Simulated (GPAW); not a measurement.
**Run report: CuNH3F, geometry relaxation (part 1 of 5)**

System: CuNH3F (Cu(NH3)F), SMILES [NH3]->[Cu][F].
Method: OLYP/szp(dzp), RKS, dispersion D3(0), scalar-relativistic datasets (GPAW 26.7.0).

The geometry comes from this level: GFN2-xTB.

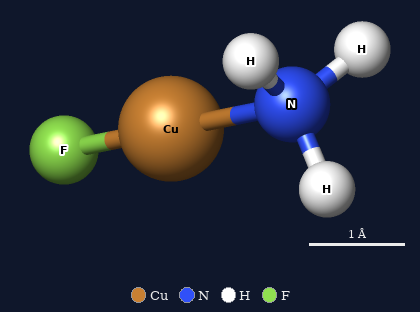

**Figure 1.** The starting structure (ball-and-stick view, seen at a tilt). Sticks mark near contacts.

### Input file (calc.py)
```python
import numpy as np
from ase import Atoms
from ase.calculators.mixing import SumCalculator
from ase.io import write
from ase.optimize.sciopt import SciPyFminCG
from ase.units import Bohr
from dftd3.ase import DFTD3
from gpaw import GPAW, setup_paths
from gpaw.atom.configurations import parameters
from gpaw.atom.generator import Generator

# Atomic positions
positions_bohr = np.array(
              [[ -0.025096,   0.012208,  -2.163396],
               [  0.002268,  -0.002476,   1.416954],
               [ -0.767645,   1.633801,   2.059877],
               [  1.822641,  -0.149024,   2.009913],
               [ -1.019318,  -1.502106,   2.045081],
               [ -0.012850,   0.007597,  -5.368410]])
system = Atoms('CuNHHHF', positions=positions_bohr * Bohr)
system.set_cell([14.0, 14.0, 14.0])
system.center()

# PAW datasets for this functional
for symbol in ['Cu', 'F', 'H', 'N']:
    Generator(symbol, xcname='GGA_X_OPTX+GGA_C_LYP', scalarrel=True, nofiles=True, txt=None).run(**parameters[symbol])
setup_paths.insert(0, '.')

# Ground state
dft = GPAW(mode='lcao',
           h=0.18,
           poissonsolver={'name': 'MomentCorrectionPoissonSolver', 'poissonsolver': 'fast', 'moment_corrections': 4},
           basis='szp(dzp)',
           maxiter=100,
           occupations={'name': 'fermi-dirac', 'width': 0.01},
           xc='GGA_X_OPTX+GGA_C_LYP',
           symmetry='off',
           txt='-')
system.calc = SumCalculator([DFTD3(method='OLYP', damping='d3zero'), dft])

opt = SciPyFminCG(system, trajectory='molecule.traj')
converged = opt.run(fmax=0.05, steps=100)
print('Converged:', converged)
print(f'Final energy: {system.get_potential_energy():.5f} eV')
print(f'r(H2-N1) = {system.get_distance(2, 1):.4f} Ang')
print(f'r(F5-Cu0): {system.get_distance(5, 0):.4f} Ang')
write('relaxed.xyz', system)
```

Run on 1 thread of AMD EPYC (Zen 3), 189 GiB of memory available, shared host.

Launch command:
```bash
python3 -u calc.py | tee calc.out
```

### What the program printed
```
__  _  _
 | _ |_)|_||  |
 |__||  | ||/\| - 26.7.0

units:  Angstrom and eV
cores:  1
OpenMP: False

Versions:
  Python: 3.12.14
  ASE:    3.29.0
  Numpy:  2.5.5
  Scipy:  1.18.1
  Libxc:  7.0.0

Input parameters:
  mode=LCAO(),
  basis={'default': 'szp(dzp)'},
  h=0.18,
  maxiter=100,
  occupations=Occupations(name='fermi-dirac', width=0.01),
  poissonsolver=PoissonSolver(name='MomentCorrectionPoissonSolver', poissonsolver='fast', moment_corrections=4),
  symmetry=Symmetry(point_group=False, time_reversal=False),
  xc=XC(name='GGA_X_OPTX+GGA_C_LYP')
          .---------------------------------.
         /|                                 |
        / |                                 |
       /  |                                 |
      /   |                                 |
     /    |                                 |
    /     |                                 |
   /      |                                 |
  /       |                                 |
 *        |                                 |
 |        |           H                     |
 |        |         H N H                   |
 |        |                                 |
 |        |           Cu                    |
 |        |                                 |
 |        |           F                     |
 |        |                                 |
 |        .---------------------------------.
 |       /                                 /
 |      /                                 /
 |     /                                 /
 |    /                                 /
 |   /                                 /
 |  /                                 /
 | /                                 /
 |/                                 /
 *---------------------------------*

Atoms  # Å, Bohr magnetons
|   | symbol |        x |        y |        z |    initial magnetic moments |
|---|--------|----------|----------|----------|-----------------------------|
| 0 |     Cu | 6.774170 | 6.971615 | 6.730580 | ( 0.0000,  0.0000,  0.0000) |
| 1 |      N | 6.788650 | 6.963845 | 8.625220 | ( 0.0000,  0.0000,  0.0000) |
| 2 |      H | 6.381230 | 7.829725 | 8.965440 | ( 0.0000,  0.0000,  0.0000) |
| 3 |      H | 7.751950 | 6.886295 | 8.939000 | ( 0.0000,  0.0000,  0.0000) |
| 4 |      H | 6.248050 | 6.170275 | 8.957610 | ( 0.0000,  0.0000,  0.0000) |
| 5 |      F | 6.780650 | 6.969175 | 5.034560 | ( 0.0000,  0.0000,  0.0000) |

Unit cell  # Å
| periodic |         x |         y |         z |   lengths |    angles |
|----------|-----------|-----------|-----------|-----------|-----------|
|       no | 14.000000 |  0.000000 |  0.000000 | 14.000000 | 90.000000 |
|       no |  0.000000 | 14.000000 |  0.000000 | 14.000000 | 90.000000 |
|       no |  0.000000 |  0.000000 | 14.000000 | 14.000000 | 90.000000 |

Number of symmetries: 1
Symmetry operations  # r_c * U_cc + t_c -> r_c
|   | kind |            matrix            |
|---|------|------------------------------|
| 0 |  E   |  1, 0, 0,  0, 1, 0,  0, 0, 1 |

BZ-sampling:
  Number of BZ points: 1
  Number of IBZ points: 1

  Monkhorst-Pack size: [1, 1, 1]
  Monkhorst-Pack shift: [0, 0, 0]

K-points  # in reciprocal-cell coordinates
|   |                                coordinates |     weight |
|---|--------------------------------------------|------------|
| 0 | (  0.00000000,   0.00000000,   0.00000000) | 1.00000000 |

basis functions: 39
Spin-components: 1 (collinear spins)
Bands:           20
Projectors:      25
Spin-degeneracy: 2
Datatype:        <class 'float'>

  Storage: CPU
  Wave functions: 6_240 bytes (6_240 per core)

Parallelization:
  kpt:    1
  domain: 1
  band:   1

Density:
  Valence electrons: 26.0
  Components: 1
  Grid points: [76 76 76]
  Charge: 0.0  # |e|

Potential:
  Grid points: [76 76 76]

species:
  Cu:
    name:    Copper
    Z:       29.0
    valence: 11
    core:    18
    charge:  0.0  # [|e|]
    file:    Cu.GGA_X_OPTX+GGA_C_LYP
    compensation charges:
      type: gauss
      rc: 0.33  # [Å]
      lmax: 2
    cutoffs:
      filter: 2.06  # [Å]
      core: 2.38  # [Å]
    projectors
    | kind |    occ | energy [eV] | rcut [Å] |
    |------|--------|-------------|----------|
    |   4s |  1.000 |      -4.216 |    1.164 |
    |   4p |  0.000 |      -0.697 |    1.164 |
    |   3d | 10.000 |      -4.921 |    1.058 |
    |    s |        |      22.995 |    1.164 |
    |    p |        |      26.514 |    1.164 |
    |    d |        |      22.290 |    1.058 |

    LCAO basis set for Cu:
      Name: szp(dzp)
      File: Cu.dzp.basis.gz
      Number of radial functions: 3
      Number of spherical harmonics: 9
        l=0, rc=8.9688 Bohr: 4s-sz confined orbital
        l=2, rc=5.1719 Bohr: 3d-sz confined orbital
        l=1, rc=8.9688 Bohr: p-type Gaussian polarization
      Number of RI-basis functions 0

  N:
    name:    Nitrogen
    Z:       7.0
    valence: 5
    core:    2
    charge:  0.0  # [|e|]
    file:    N.GGA_X_OPTX+GGA_C_LYP
    compensation charges:
      type: gauss
      rc: 0.18  # [Å]
      lmax: 2
    cutoffs:
      filter: 1.11  # [Å]
      core: 0.96  # [Å]
    projectors
    | kind |    occ | energy [eV] | rcut [Å] |
    |------|--------|-------------|----------|
    |   2s |  2.000 |     -18.711 |    0.603 |
    |   2p |  3.000 |      -6.990 |    0.529 |
    |    s |        |       8.501 |    0.603 |
    |    p |        |      20.221 |    0.529 |
    |    d |        |       0.000 |    0.577 |

    LCAO basis set for N:
      Name: szp(dzp)
      File: N.dzp.basis.gz
      Number of radial functions: 3
      Number of spherical harmonics: 9
        l=0, rc=4.8594 Bohr: 2s-sz confined orbital
        l=1, rc=6.0625 Bohr: 2p-sz confined orbital
        l=2, rc=6.0625 Bohr: d-type Gaussian polarization
      Number of RI-basis functions 0

  H:
    name:    Hydrogen
    Z:       1.0
    valence: 1
    core:    0
    charge:  0.0  # [|e|]
    file:    H.GGA_X_OPTX+GGA_C_LYP
    compensation charges:
      type: gauss
      rc: 0.15  # [Å]
      lmax: 2
    cutoffs:
      filter: 0.85  # [Å]
      core: 0.53  # [Å]
    projectors
    | kind |    occ | energy [eV] | rcut [Å] |
    |------|--------|-------------|----------|
    |   1s |  1.000 |      -6.487 |    0.476 |
    |    s |        |      20.724 |    0.476 |
    |    p |        |       0.000 |    0.476 |

    LCAO basis set for H:
      Name: szp(dzp)
      File: H.dzp.basis.gz
      Number of radial functions: 2
      Number of spherical harmonics: 4
        l=0, rc=6.4219 Bohr: 1s-sz confined orbital
        l=1, rc=6.4219 Bohr: p-type Gaussian polarization
      Number of RI-basis functions 0

  F:
    name:    Fluorine
    Z:       9.0
    valence: 7
    core:    2
    charge:  0.0  # [|e|]
    file:    F.GGA_X_OPTX+GGA_C_LYP
    compensation charges:
      type: gauss
      rc: 0.20  # [Å]
      lmax: 2
    cutoffs:
      filter: 1.14  # [Å]
      core: 0.74  # [Å]
    projectors
    | kind |    occ | energy [eV] | rcut [Å] |
    |------|--------|-------------|----------|
    |   2s |  2.000 |     -30.129 |    0.635 |
    |   2p |  5.000 |     -11.093 |    0.635 |
    |    s |        |      -2.917 |    0.635 |
    |    p |        |      16.118 |    0.635 |
    |    d |        |       0.000 |    0.635 |

    LCAO basis set for F:
      Name: szp(dzp)
      File: F.dzp.basis.gz
      Number of radial functions: 3
      Number of spherical harmonics: 9
        l=0, rc=3.8594 Bohr: 2s-sz confined orbital
        l=1, rc=4.8750 Bohr: 2p-sz confined orbital
        l=2, rc=4.8750 Bohr: d-type Gaussian polarization
      Number of RI-basis functions 0

Reference energy: -49277.807516  # eV

eigensolver:
  <gpaw.new.lcao.eigensolver.LCAOEigensolver object at 0x7f2e794215e0>
density mixing:
  MSR1-Mixer
  Pratt-step length: 0.05
  Maximum mixing coefficient: 0.75
  Old densities: 10
  SVD Regularization: 0.005
  Good broyden scale: 1.0
  Trust region scale: 1.0
  Backstep threshold: 4.0
  History deletion threshold: 6.0
  Fourier metric: weight=20.0, sigma=0.015

occupation numbers:
  Fermi-Dirac:
    width: 0.0100  # eV

FastPoissonSolver using
    Stencil: 6*3+1=19 point O(h^6) finite-difference Laplacian
    FFT axes: []
    FST axes: [np.int64(0), np.int64(1), np.int64(2)]

    1 moment corrections:
      [center] range(0, 4)
xc functional:
  name: GGA_X_OPTX+GGA_C_LYP with 2 nearest neighbor stencil
interpolation: tri-quintic # 5. degree polynomial

          .---------------------------------.
         /|                                 |
        / |                                 |
       /  |                                 |
      /   |                                 |
     /    |                                 |
    /     |                                 |
   /      |                                 |
  /       |                                 |
 *        |                                 |
 |        |           H                     |
 |        |         H N H                   |
 |        |                                 |
 |        |           Cu                    |
 |        |                                 |
 |        |           F                     |
 |        |                                 |
 |        .---------------------------------.
 |       /                                 /
 |      /                                 /
 |     /                                 /
 |    /                                 /
 |   /                                 /
 |  /                                 /
 | /                                 /
 |/                                 /
 *---------------------------------*

Atoms  # Å, Bohr magnetons
|   | symbol |        x |        y |        z |    initial magnetic moments |
|---|--------|----------|----------|----------|-----------------------------|
| 0 |     Cu | 6.774170 | 6.971615 | 6.730580 | ( 0.0000,  0.0000,  0.0000) |
| 1 |      N | 6.788650 | 6.963845 | 8.625220 | ( 0.0000,  0.0000,  0.0000) |
| 2 |      H | 6.381230 | 7.829725 | 8.965440 | ( 0.0000,  0.0000,  0.0000) |
| 3 |      H | 7.751950 | 6.886295 | 8.939000 | ( 0.0000,  0.0000,  0.0000) |
| 4 |      H | 6.248050 | 6.170275 | 8.957610 | ( 0.0000,  0.0000,  0.0000) |
| 5 |      F | 6.780650 | 6.969175 | 5.034560 | ( 0.0000,  0.0000,  0.0000) |

Unit cell  # Å
| periodic |         x |         y |         z |   lengths |    angles |
|----------|-----------|-----------|-----------|-----------|-----------|
|       no | 14.000000 |  0.000000 |  0.000000 | 14.000000 | 90.000000 |
|       no |  0.000000 | 14.000000 |  0.000000 | 14.000000 | 90.000000 |
|       no |  0.000000 |  0.000000 | 14.000000 | 14.000000 | 90.000000 |

Number of symmetries: 1
Symmetry operations  # r_c * U_cc + t_c -> r_c
|   | kind |            matrix            |
|---|------|------------------------------|
| 0 |  E   |  1, 0, 0,  0, 1, 0,  0, 0, 1 |

BZ-sampling:
  Number of BZ points: 1
  Number of IBZ points: 1

  Monkhorst-Pack size: [1, 1, 1]
  Monkhorst-Pack shift: [0, 0, 0]

K-points  # in reciprocal-cell coordinates
|   |                                coordinates |     weight |
|---|--------------------------------------------|------------|
| 0 | (  0.00000000,   0.00000000,   0.00000000) | 1.00000000 |

basis functions: 39
Spin-components: 1 (collinear spins)
Bands:           20
Projectors:      25
Spin-degeneracy: 2
Datatype:        <class 'float'>

  Storage: CPU
  Wave functions: 6_240 bytes (6_240 per core)

Parallelization:
  kpt:    1
  domain: 1
  band:   1

Density:
  Valence electrons: 26.0
  Components: 1
  Grid points: [76 76 76]
  Charge: 0.0  # |e|

Potential:
  Grid points: [76 76 76]

species:
  Cu:
    name:    Copper
    Z:       29.0
    valence: 11
    core:    18
    charge:  0.0  # [|e|]
    file:    Cu.GGA_X_OPTX+GGA_C_LYP
    compensation charges:
      type: gauss
      rc: 0.33  # [Å]
      lmax: 2
    cutoffs:
      filter: 2.06  # [Å]
      core: 2.38  # [Å]
    projectors
    | kind |    occ | energy [eV] | rcut [Å] |
    |------|--------|-------------|----------|
    |   4s |  1.000 |      -4.216 |    1.164 |
    |   4p |  0.000 |      -0.697 |    1.164 |
    |   3d | 10.000 |      -4.921 |    1.058 |
    |    s |        |      22.995 |    1.164 |
    |    p |        |      26.514 |    1.164 |
    |    d |        |      22.290 |    1.058 |

    LCAO basis set for Cu:
      Name: szp(dzp)
      File: Cu.dzp.basis.gz
      Number of radial functions: 3
      Number of spherical harmonics: 9
        l=0, rc=8.9688 Bohr: 4s-sz confined orbital
        l=2, rc=5.1719 Bohr: 3d-sz confined orbital
        l=1, rc=8.9688 Bohr: p-type Gaussian polarization
      Number of RI-basis functions 0

  N:
    name:    Nitrogen
    Z:       7.0
    valence: 5
    core:    2
    charge:  0.0  # [|e|]
    file:    N.GGA_X_OPTX+GGA_C_LYP
    compensation charges:
      type: gauss
      rc: 0.18  # [Å]
      lmax: 2
    cutoffs:
      filter: 1.11  # [Å]
      core: 0.96  # [Å]
    projectors
    | kind |    occ | energy [eV] | rcut [Å] |
    |------|--------|-------------|----------|
    |   2s |  2.000 |     -18.711 |    0.603 |
    |   2p |  3.000 |      -6.990 |    0.529 |
    |    s |        |       8.501 |    0.603 |
    |    p |        |      20.221 |    0.529 |
    |    d |        |       0.000 |    0.577 |

    LCAO basis set for N:
      Name: szp(dzp)
      File: N.dzp.basis.gz
      Number of radial functions: 3
      Number of spherical harmonics: 9
        l=0, rc=4.8594 Bohr: 2s-sz confined orbital
        l=1, rc=6.0625 Bohr: 2p-sz confined orbital
        l=2, rc=6.0625 Bohr: d-type Gaussian polarization
      Number of RI-basis functions 0

  H:
    name:    Hydrogen
    Z:       1.0
    valence: 1
    core:    0
    charge:  0.0  # [|e|]
    file:    H.GGA_X_OPTX+GGA_C_LYP
    compensation charges:
      type: gauss
      rc: 0.15  # [Å]
      lmax: 2
    cutoffs:
      filter: 0.85  # [Å]
      core: 0.53  # [Å]
    projectors
    | kind |    occ | energy [eV] | rcut [Å] |
    |------|--------|-------------|----------|
    |   1s |  1.000 |      -6.487 |    0.476 |
    |    s |        |      20.724 |    0.476 |
    |    p |        |       0.000 |    0.476 |

    LCAO basis set for H:
      Name: szp(dzp)
      File: H.dzp.basis.gz
      Number of radial functions: 2
      Number of spherical harmonics: 4
        l=0, rc=6.4219 Bohr: 1s-sz confined orbital
        l=1, rc=6.4219 Bohr: p-type Gaussian polarization
      Number of RI-basis functions 0
```

Cost: the GPAW run behind this (6 atoms in its input) took 13 min on one thread of AMD EPYC (Zen 3). The machine was shared with other jobs, which can slow a run.
